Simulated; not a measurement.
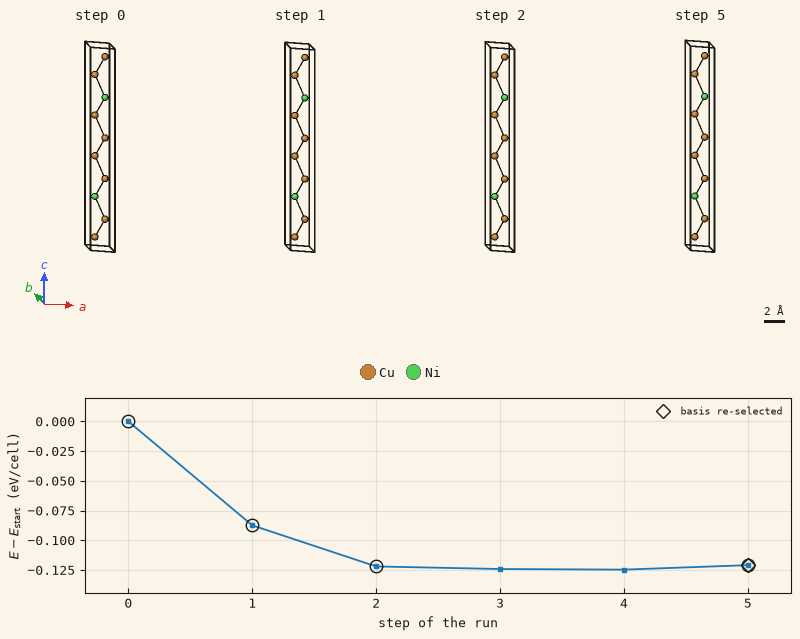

Frames of a relaxation of a crystal of Cu$_{4}$Ni (a generated structure, set up in P6_3/mmc) (coarse preliminary run), marked on the history of the run. A ball-and-stick model of the cell of the calculation, seen slightly off an axis.

Method: DFT PBE, scalar-relativistic, plane waves, PAW. (plane-wave cutoff 420 eV; k-point mesh 6 × 6 × 1; occupations gaussian; smearing width 0.1 eV; collinear spin; cell and atoms relaxed; force threshold 0.04 eV/Å; at most 70 steps)

Q: What happens along the run?

A: The largest moves relative to the cell, 0.040 Å, are those of Cu atoms. Ni stays in place. Cell: a = b 2.589 → 2.531 Å (−2.3 %), c 21.061 → 21.183 Å (+0.6 %). Volume −3.9 %. Some distances before and after: Cu–Cu 2.589 → 2.531 Å, Ni–Ni 2.589 → 2.531 Å, Cu–Ni 2.583 → 2.541 Å, Cu–Cu 2.583 → 2.596 Å. The space group stays P6_3/mmc (No. 194). The energy falls by 0.121 eV per cell of the calculation in 4 accepted moves (5 points after the start). The largest force component goes from 0.22 to 0.0013 eV/Å. Pressure: −5.46 GPa at the start and 0.05 GPa at the end. The SCF was repeated once at an unchanged geometry on a basis and grid sized afresh for the cell, which shifted the energy by 3.8 meV per cell of the calculation at most. The program noted that the starting moments weren't kept. Energy changes below include the shifts from bases selected anew. From step 0 to 1: Cu atoms move most (0.02 Å), volume −2.3 %, energy −87.4 meV per cell of the calculation. From step 1 to 2: Cu atoms move most (0.03 Å), volume −2.1 %, energy −34.6 meV per cell of the calculation. From step 2 to 5: volume +0.4 %, energy +1.1 meV per cell of the calculation.

Limits of the set-up: the k-point mesh may be coarse for a cell with partly filled bands.

A run of the PBE cell relaxation behind this (10 atoms in its input) took 64 s on one thread of Intel Xeon 6975P-C (Granite Rapids), with a peak memory of 0.62 GiB. Command: `dft run input.yaml --threads 1 --pin off --max-ram 2560MiB --backend cpu --events-out ev --progress --plain --runs-dir out`. The host was shared, and the program was a development build.
